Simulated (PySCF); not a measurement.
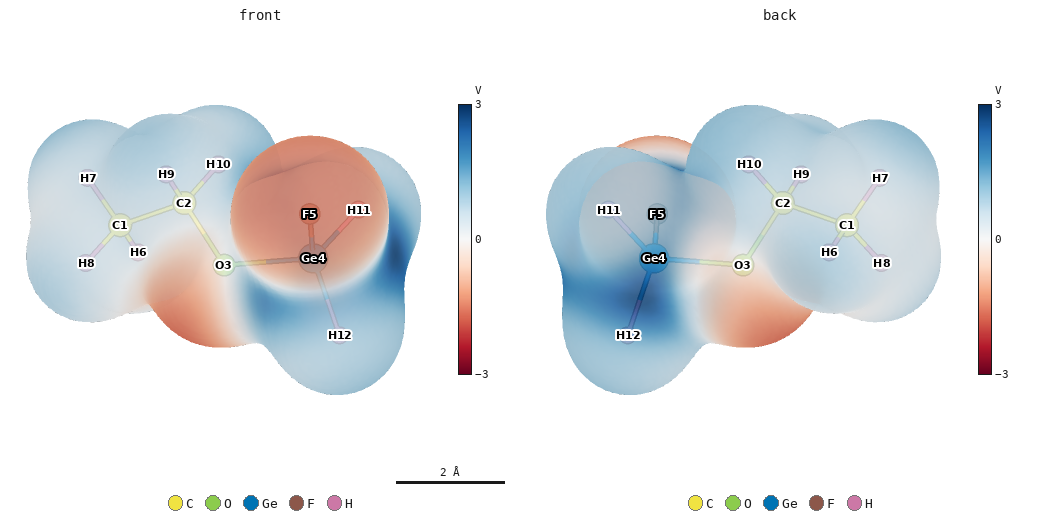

Figure 1: C$_{2}$H$_{7}$FGeO (SMILES CC[O][GeH2][F]). The electrostatic potential painted on the density surface at 0.004 e/bohr³, seen from the front and from behind; red is negative and blue positive.

Geometry: PBE0-D3(BJ)/def2-SVP.

Theory: DFT single point, gas phase, functional PBE0 (PySCF 2.14.0, density-fitted response routines).

```yaml
atoms:
  - { symbol: C, position_ang: [1.9116, 0.2375, -0.3212] }
  - { symbol: C, position_ang: [0.5429, -0.3945, -0.2330] }
  - { symbol: O, position_ang: [-0.3089, 0.4481, 0.5147] }
  - { symbol: Ge, position_ang: [-2.0566, 0.2493, 0.4655] }
  - { symbol: F, position_ang: [-2.4292, -1.2935, 1.1847] }
  - { symbol: H, position_ang: [1.8550, 1.2137, -0.8254] }
  - { symbol: H, position_ang: [2.6032, -0.4082, -0.8833] }
  - { symbol: H, position_ang: [2.3235, 0.3964, 0.6864] }
  - { symbol: H, position_ang: [0.6100, -1.3875, 0.2491] }
  - { symbol: H, position_ang: [0.1375, -0.5631, -1.2515] }
  - { symbol: H, position_ang: [-2.5496, 0.1557, -0.9864] }
  - { symbol: H, position_ang: [-2.6474, 1.3413, 1.3544] }
```

Question: Describe the electrostatic potential map.

Answer: The most negative region (about −1.6 V) lies over O3, the most positive (about +2.7 V) over Ge4. O3 is a likely acceptor of a hydrogen bond.

Timing: the PySCF run behind this (12 atoms in its input) took 16 s on one thread of Arm Neoverse N1, with a peak memory of 0.59 GiB. The host was shared, so the time is rough.
